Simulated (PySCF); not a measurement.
## NMR shielding calculation of C2H6S2

- system: C2H6S2 (dimethyl disulfide), SMILES CSSC
- method: GIAO PBE0/pcSseg-1 NMR shielding, non-relativistic, gas phase (PySCF 2.14.0)

The geometry comes from this level: GFN2-xTB, MD frame at 900 fs, 200 K. Figures and captions count atoms from 1; the log counts them from 0 in places.

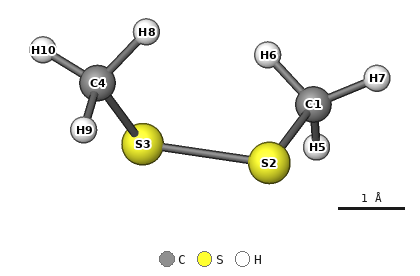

Figure 1. The structure (ball-and-stick view, seen at a tilt; atoms are numbered from 1 in the order of the input).

Input
```
{"job": {"kind": "nmr", "xc": "PBE0", "basis": "pcSseg-1", "pop": false}, "charge": 0, "multiplicity": 1}
C     -1.300009     0.885956     3.215048
S     -0.313647    -0.248137     2.200889
S      1.223182     0.964314     1.796562
C      1.283530     1.179144    -0.049127
H     -0.973697     0.843774     4.252642
H     -1.077200     1.864950     2.868515
H     -2.350334     0.665269     3.151825
H      0.224272     1.266265    -0.459448
H      1.801328     0.279482    -0.529155
H      1.753521     2.095847    -0.217255
```

The first line tells a small driver script what to run in PySCF; the rest is the geometry in Å.

Machine: 1 CPU thread, shared host.

Launch command:
```bash
OMP_NUM_THREADS=1 python <driver script> task.json out
```

Log
```
coarse grid: 9144 points
cycle   1  E = -875.7261403554  dE =  2.357e-01  |g| = 2.229e-01  |ddm| = 2.849e+00
cycle   2  E = -875.7307567503  dE = -4.616e-03  |g| = 1.892e-01  |ddm| = 4.023e-01
cycle   3  E = -875.7393153014  dE = -8.559e-03  |g| = 4.139e-02  |ddm| = 1.633e-01
cycle   4  E = -875.7397689693  dE = -4.537e-04  |g| = 1.084e-02  |ddm| = 5.978e-02
cycle   5  E = -875.7397986620  dE = -2.969e-05  |g| = 2.370e-03  |ddm| = 1.801e-02
cycle   6  E = -875.7397999863  dE = -1.324e-06  |g| = 7.311e-04  |ddm| = 3.351e-03
final grid: 78144 points
cycle   7  E = -875.7677590523  dE = -1.516e-05  |g| = 7.514e-03  |ddm| = 1.967e-02
cycle   8  E = -875.7677498405  dE =  9.212e-06  |g| = 9.527e-03  |ddm| = 1.389e-02
cycle   9  E = -875.7677726820  dE = -2.284e-05  |g| = 4.883e-04  |ddm| = 8.247e-03
cycle  10  E = -875.7677727490  dE = -6.699e-08  |g| = 8.949e-05  |ddm| = 6.853e-04
cycle  11  E = -875.7677727508  dE = -1.712e-09  |g| = 4.349e-05  |ddm| = 1.432e-04
cycle  12  E = -875.7677727512  dE = -4.638e-10  |g| = 1.147e-05  |ddm| = 4.914e-05
```

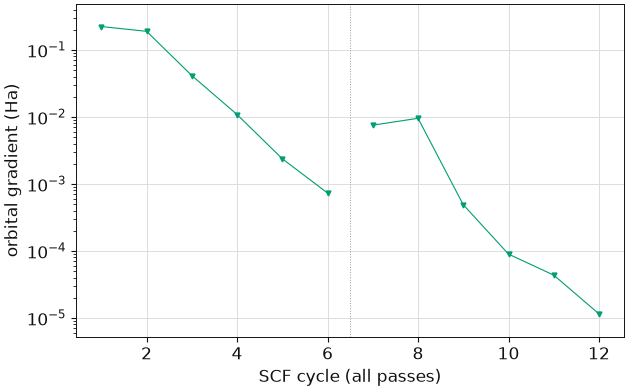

Figure 2. Convergence of the self-consistent field: orbital gradient against the SCF cycle. The dotted line marks the change from a coarse to the final integration grid. The first 6 cycles use a coarse grid, the final grid takes over at cycle 7, and the field converges after 12 cycles in all.

```
converged SCF energy = -875.7677727512

GIAO shielding tensors (ppm)
atom      isotropic    diamagn.    paramagn.     s11        s22        s33       span
  0 C      154.104     251.709     -97.605    107.879    161.001    193.432     85.553
  1 S      533.908    1056.655    -522.746    359.612    457.701    784.412    424.801
  2 S      465.562    1055.137    -589.575    276.345    439.411    680.931    404.587
  3 C      148.744     251.372    -102.628    113.466    148.211    184.557     71.091
  4 H       28.862      28.292       0.569     23.843     26.685     36.057     12.214
  5 H       30.598      31.163      -0.565     26.261     30.116     35.417      9.156
  6 H       29.546      29.921      -0.376     24.460     26.024     38.153     13.693
  7 H       28.500      29.635      -1.135     24.505     27.360     33.633      9.128
  8 H       27.499      28.761      -1.263     22.478     25.500     34.518     12.041
  9 H       30.095      30.539      -0.443     25.273     26.886     38.127     12.855
```

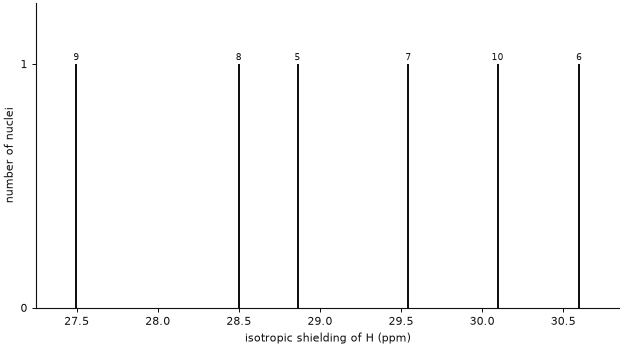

Figure 3. Isotropic shieldings of the hydrogen nuclei in this fixed geometry, labelled by atom number; shielding grows to the right, so chemical shift grows to the left. The least shielded is H9 (27.5 ppm), the most shielded H6 (30.6 ppm).

Summary

- outcome: converged
- total energy: −875.767773 hartree
- HOMO: −6.28 eV
- LUMO: −0.05 eV
- dipole moment: 1.76 D
- isotropic shielding, C: 148.7 to 154.1 ppm
- isotropic shielding, S: 465.6 to 533.9 ppm
- isotropic shielding, H: 27.5 to 30.6 ppm
- wall time: 5.5 s
- peak memory: 0.52 GiB

Hardware: one thread of Arm Neoverse V2. The machine was shared with other jobs.
